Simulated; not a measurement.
Run report: Ds (charge -0.25), atomic calculation

Ds with charge -0.25 in the configuration [Rn] 5f14 6d9 7s1.25 (6d: 4.5 up, 4.5 down, 7s: 0.75 up, 0.5 down). Computed at this level: scalar-relativistic Kohn-Sham, r2SCAN, spin-polarised, spherical densities, finite nucleus (the in-house radial solver).

### Input
```
Z 110
configuration [Rn] 5f14 6d4.5 6d4.5 7s0.75 7s0.5
relativity scalar-relativistic
functional r2scan,r2scan
spin polarised
nucleus finite rms 6.0522 fm
c 137.035999084
```

Energies in input and log are in hartree, lengths in bohr (the nuclear radius in fm).

Hardware: 1 CPU thread, shared host.

### Output
```
1s      1   1.0000       -6728.79010419
2s      1   1.0000       -1358.91310253
2p      1   3.0000       -1034.22682172
3s      1   1.0000        -362.78148355
3p      1   3.0000        -275.72477153
3d      1   5.0000        -220.61703409
4s      1   1.0000        -102.60490602
4p      1   3.0000         -74.36178794
4d      1   5.0000         -53.28892651
4f      1   7.0000         -33.45176335
5s      1   1.0000         -25.88681332
5p      1   3.0000         -16.61841473
5d      1   5.0000          -9.00879898
5f      1   7.0000          -2.00579075
6s      1   1.0000          -4.32751455
6p      1   3.0000          -1.91001469
6d      1   4.5000          -0.14669851
7s      1   0.7500          -0.23843272
1s      2   1.0000       -6728.78994796
2s      2   1.0000       -1358.91308413
2p      2   3.0000       -1034.22680889
3s      2   1.0000        -362.78140392
3p      2   3.0000        -275.72469600
3d      2   5.0000        -220.61697827
4s      2   1.0000        -102.60475701
4p      2   3.0000         -74.36161213
4d      2   5.0000         -53.28874579
4f      2   7.0000         -33.45160853
5s      2   1.0000         -25.88669775
5p      2   3.0000         -16.61825302
5d      2   5.0000          -9.00848333
5f      2   7.0000          -2.00546188
6s      2   1.0000          -4.32755079
6p      2   3.0000          -1.90990110
6d      2   4.5000          -0.14187724
7s      2   0.5000          -0.22712047
Etot -44680.08796905979
Ekin 58219.767336264325
Encl -118274.98021518803
Eh 16033.99043482685
Exc -658.8655249629328
err 7.677663757313737e-06
it 11
```

### Orbitals

| orbital | occupation | energy (eV) | ⟨r⟩ (bohr) | outer maximum (bohr) |
| --- | --- | --- | --- | --- |
| 1s up | 1 | −183099.7 | 0.01016 | 0.00553 |
| 1s down | 1 | −183099.7 | 0.01016 | 0.00553 |
| 2s up | 1 | −36977.9 | 0.04261 | 0.0355 |
| 2s down | 1 | −36977.9 | 0.04261 | 0.0355 |
| 2p up | 3 | −28142.7 | 0.04255 | 0.0326 |
| 2p down | 3 | −28142.7 | 0.04255 | 0.0326 |
| 3s up | 1 | −9871.8 | 0.1110 | 0.103 |
| 3s down | 1 | −9871.8 | 0.1110 | 0.103 |
| 3p up | 3 | −7502.9 | 0.1201 | 0.110 |
| 3p down | 3 | −7502.9 | 0.1201 | 0.110 |
| 3d up | 5 | −6003.3 | 0.1108 | 0.0915 |
| 3d down | 5 | −6003.3 | 0.1108 | 0.0915 |
| 4s up | 1 | −2792.0 | 0.2370 | 0.227 |
| 4s down | 1 | −2792.0 | 0.2370 | 0.227 |
| 4p up | 3 | −2023.5 | 0.2644 | 0.253 |
| 4p down | 3 | −2023.5 | 0.2644 | 0.253 |
| 4d up | 5 | −1450.1 | 0.2731 | 0.256 |
| 4d down | 5 | −1450.1 | 0.2731 | 0.256 |
| 4f up | 7 | −910.269 | 0.2601 | 0.216 |
| 4f down | 7 | −910.265 | 0.2601 | 0.216 |
| 5s up | 1 | −704.416 | 0.4715 | 0.456 |
| 5s down | 1 | −704.413 | 0.4715 | 0.456 |
| 5p up | 3 | −452.210 | 0.5426 | 0.519 |
| 5p down | 3 | −452.206 | 0.5426 | 0.519 |
| 5d up | 5 | −245.142 | 0.6138 | 0.571 |
| 5d down | 5 | −245.133 | 0.6138 | 0.571 |
| 6s down | 1 | −117.759 | 0.9787 | 0.913 |
| 6s up | 1 | −117.758 | 0.9786 | 0.913 |
| 5f up | 7 | −54.580 | 0.7516 | 0.639 |
| 5f down | 7 | −54.571 | 0.7516 | 0.639 |
| 6p up | 3 | −51.974 | 1.234 | 1.11 |
| 6p down | 3 | −51.971 | 1.233 | 1.11 |
| 7s up | 0.75 | −6.488 | 2.669 | 2.23 |
| 7s down | 0.5 | −6.180 | 2.678 | 2.23 |
| 6d up | 4.5 | −3.992 | 1.954 | 1.49 |
| 6d down | 4.5 | −3.861 | 1.947 | 1.49 |

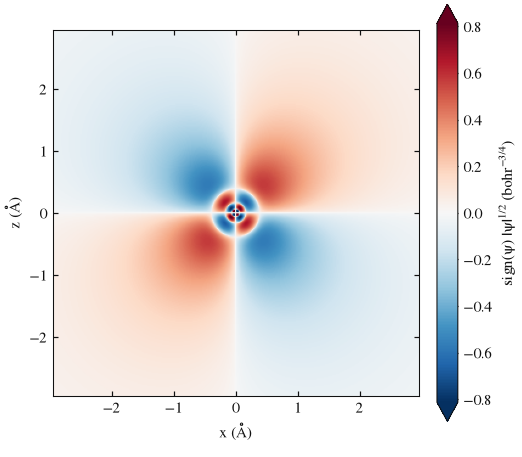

**Figure 1.** The 6d(xz) orbital of down spin. The radial function comes from the spherical calculation and is multiplied by a real spherical harmonic; the overall sign is chosen so that the largest lobe of P(r) is positive; at the scalar-relativistic level it is the large component. In the xz plane through the nucleus, the colour gives the signed square root of ψ. (1 bohr = 0.529 Å.) It has the nodal planes xy and yz and 3 radial nodes, at r = 0.121, 0.310 and 0.737 bohr. The outermost maximum of P² lies at 1.49 bohr, ⟨r⟩ = 1.95 bohr, 90 % of the charge lies within 3.05 bohr, and the eigenvalue is −3.86 eV, with 4.5 electrons in the shell for this spin.

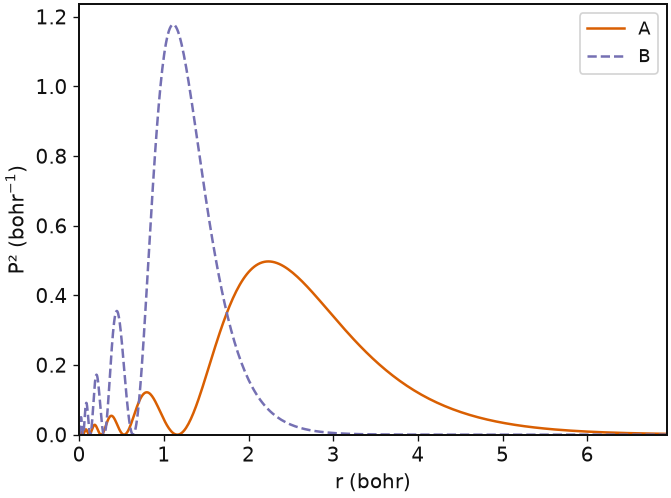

**Figure 2.** The radial probability densities P² of 7s up and 6p up. A is 7s up; B is 6p up. 6p up: outer maximum at 1.11 bohr, ⟨r⟩ = 1.23 bohr, 4 nodes, eigenvalue −52.0 eV; 7s up: outer maximum at 2.23 bohr, ⟨r⟩ = 2.67 bohr, 6 nodes, eigenvalue −6.49 eV. The innermost lobes are too small to be seen at this scale.

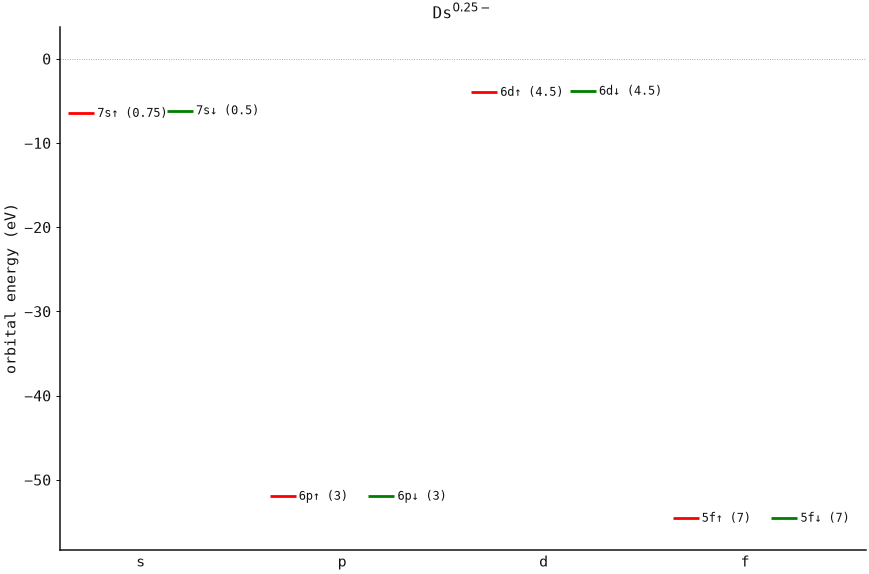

**Figure 3.** The outer levels are drawn by angular momentum (occupations in brackets, up spins at the left of each column and down spins at the right). The highest occupied level is 6d down at −3.86 eV. The highest 6 occupied levels, from the top down, are 6d down (−3.86 eV), 6d up (−3.99 eV), 7s down (−6.18 eV), 7s up (−6.49 eV), 6p down (−52.0 eV), 6p up (−52.0 eV). The largest exchange splitting (down less up) among the shells drawn in both spins is that of 7s, 0.308 eV.

### Key numbers

```tsv
quantity	value
outcome	converged
total energy	−44680.0880 hartree
kinetic energy	58219.7673 hartree
electron–nucleus energy	−118274.9802 hartree
Hartree energy	16033.9904 hartree
exchange–correlation energy	−658.865525 hartree
radius at density 0.001 e/bohr³	4.51 bohr
SCF iterations	11
```

The run behind this took 0.41 s (wall time) on one thread (processor not recorded).
